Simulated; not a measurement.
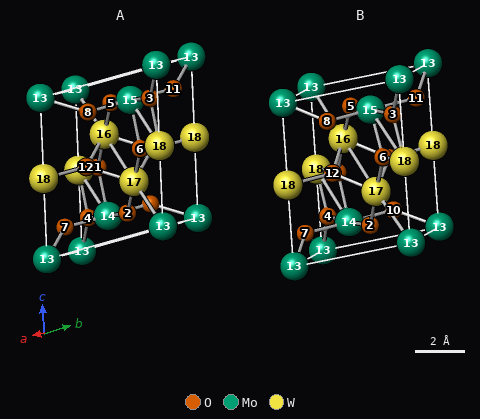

Two geometries of solid MoWO4 (a generated structure, set up in P1) (coarse preliminary run), drawn at one scale. One is the start of a relaxation, the other its converged end. A ball-and-stick model of the cell of the calculation, seen slightly off an axis.

These are results of an electronic-structure code, DFT PBE, scalar-relativistic, plane waves, PAW, not measurements. Settings: plane-wave cutoff 420 eV; k-point mesh 3 × 3 × 2; occupations gaussian; smearing width 0.1 eV; mesh shifted by (0, 0, 0.5); no spin polarisation; cell and atoms relaxed; force threshold 0.04 eV/Å; at most 50 steps.

### Which one is relaxed?

Structure A is the relaxed one. Case: elements placed on the rutile lattice at random. The atom that moves furthest relative to the cell is an O atom (0.21 Å roughly along [1 1 1]). By element the largest moves are O 0.21 Å, W 0.06 Å, Mo 0.05 Å. The drawn cell changes as follows: a = b 5.699 → 5.663 Å (−0.6 %), c 7.437 → 7.527 Å (+1.2 %), α 71.9° → 66.2°, β 71.9° → 66.2°, γ 72.7° → 76.7°; the volume changes by −5.3 %. Among the contacts that change: Mo–W 3.165 → 2.732 Å, Mo–W 3.119 → 2.691 Å, Mo–W 3.104 → 2.732 Å, Mo–W 3.047 → 2.691 Å. Bond angles that change, for instance: Mo–O–W 100.5° → 83.2°, Mo–O–W 100.9° → 84.0°, W–O–W 101.6° → 85.1°. The space group (tolerance 0.01 Å) goes from P1 (No. 1) to C2/m (No. 12). After 7 accepted moves (10 points after the start) the energy has fallen by 190 meV per atom. Largest force component: 1.8 eV/Å at the start, 0.0094 eV/Å at the end. The pressure goes from −7.02 to −0.04 GPa. The line search rejected the trial step at point 3 of the run. At 2 points the geometry stayed and the basis and grid were re-selected for the new cell (energy shift of 1.5 meV per atom at most each time).

Limits of the set-up: the k-point mesh is coarse for a cell with partly filled bands.

The PBE cell relaxation behind this (18 atoms in its input) needed 19 s on 4 threads of AMD EPYC 9R45 (Zen 5), with a peak memory of 0.84 GiB. Launch command: `dft run input.yaml --threads 4 --pin off --max-ram 9216MiB --backend cpu --events-out ev --progress --plain --runs-dir out`. The host was shared, so the time is rough. The program was a development build.
